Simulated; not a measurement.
**CH3F2Si (SMILES [CH2-][SiH](F)F) (charge −1): density, localisation and related maps**

Input

```
crystal:
  periodic: [false, false, false]
  atoms:
    - {symbol: C, position_ang: [-1.014816, 1.154854, 0.441878]}
    - {symbol: F, position_ang: [1.240102, -0.506508, -0.503316]}
    - {symbol: F, position_ang: [-0.986293, -1.399725, -1.042046]}
    - {symbol: Si, position_ang: [-0.315172, -0.403021, 0.141691]}
    - {symbol: H, position_ang: [-0.243321, -1.302753, 1.341266]}
    - {symbol: H, position_ang: [-1.161101, 1.955124, -0.288974]}
    - {symbol: H, position_ang: [-1.344380, 1.375219, 1.463011]}
basis:
  gaussian: {orbitals: def2-TZVPD}
hamiltonian: {xc: pbe0}
output: {forces: true, orbitals: {seedname: orbitals}}
total_charge: -1
```

Launched as:

```sh
dft run input.yaml --threads 2 --pin off --max-ram 4350MiB --events-out events.jsonl --progress --plain --runs-dir runs
```

Geometry: PBE0-D3(BJ)/def2-SVPD.

Theory: isolated molecule in a Gaussian basis; Kohn-Sham density functional theory, functional PBE0.

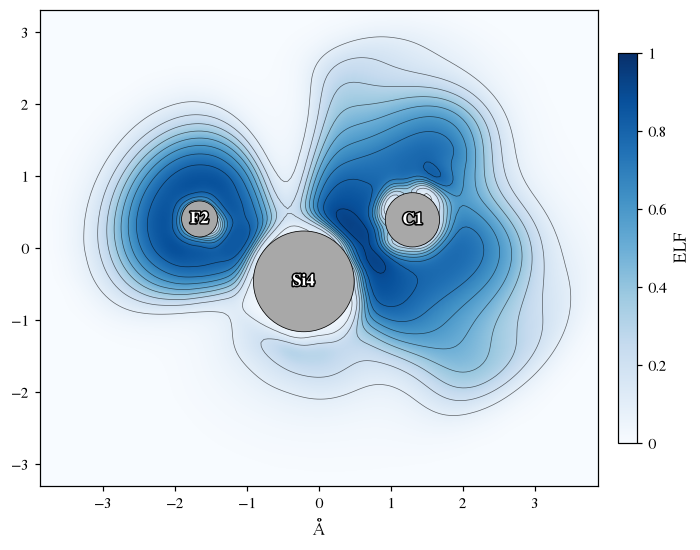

Figure 1. ELF on the plane of atoms C1, Si4 and F2. Grey discs cover the atomic cores.

Describe what can be read from this map.

- The plane passes through C, F and Si nuclei.
- Si–F (1.69 Å): the ELF peaks at about 0.85 in the valence shell of F, 0.7 Å from its nucleus, and is about 0.50 at the midpoint.
- C–Si (1.73 Å): the ELF peaks at about 0.90 between the atoms (localised, covalent bonding).
- The ELF also peaks beside F2, away from the bonds: lone-pair regions.

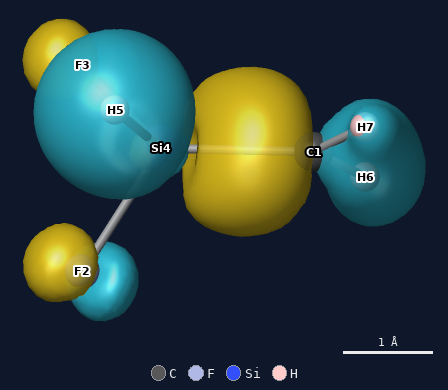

Figure 2. The HOMO−1 at ±0.15 Å⁻³ᐟ² (yellow and cyan are the two phases), seen from one side.

What is the character of this orbital?

It lies mainly on C1 (about 30 %), Si4 (about 25 %), H5 (about 25 %), F2 (about 5 %), F3 (about 5 %) and H6 (about 5 %). Its energy is −3.86 eV.

The run behind this (7 atoms in its input) took 2.8 s of wall time on 2 threads of Intel Xeon Platinum 8488C (Sapphire Rapids). The host was shared with other jobs. The program was a development build.
